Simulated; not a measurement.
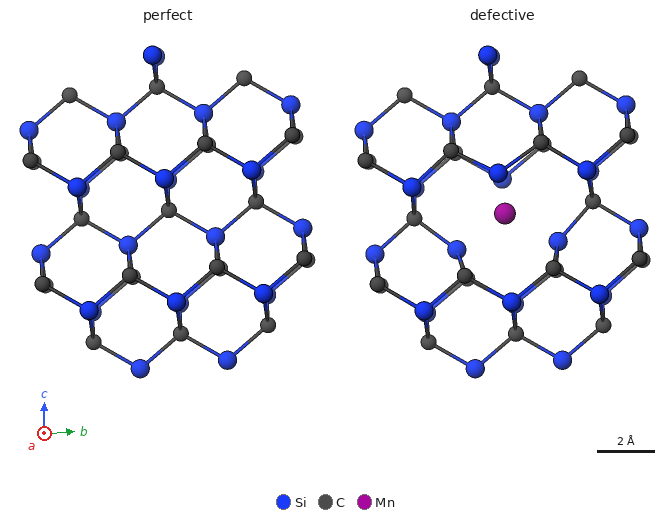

Left: perfect SiC. Right: the same region with one point defect, after relaxing the atoms in a supercell of 64 sites. Style: ball-and-stick. Shown: the atoms within 6.0 Å of one point, in a slice 5.0 Å thick across the line of sight, along the a axis.

All numbers below come from an electronic-structure code, DFT, PBEsol, PAW, plane waves. (plane-wave cutoff 420 eV; k-point mesh 1 × 1 × 1; mesh shifted by (0.25, 0.25, 0.25); collinear spin) Fermi-Dirac smearing of 0.01 eV. The axes drawn are those of the host's conventional cell.

**Which defect is it?**

A carbon atom is replaced by manganese.

The charge state of the cell is 0.

**How does the lattice respond?**

In the host the C atom has 4 Si at 1.89 Å; the Mn atom ends with 4 Si at 2.11 to 2.20 Å. Of the host's atoms, a silicon atom moves furthest from its site, by 0.31 Å. The Mn atom itself moves 0.24 Å from where it was put. The cell's net moment is 1.00 μB.

Time and hardware: the PBEsol relaxation behind this (64 atoms in its input) took 98 s of wall time on 7 threads of Arm Neoverse V2. The machine was shared with other jobs. The program was a development build.
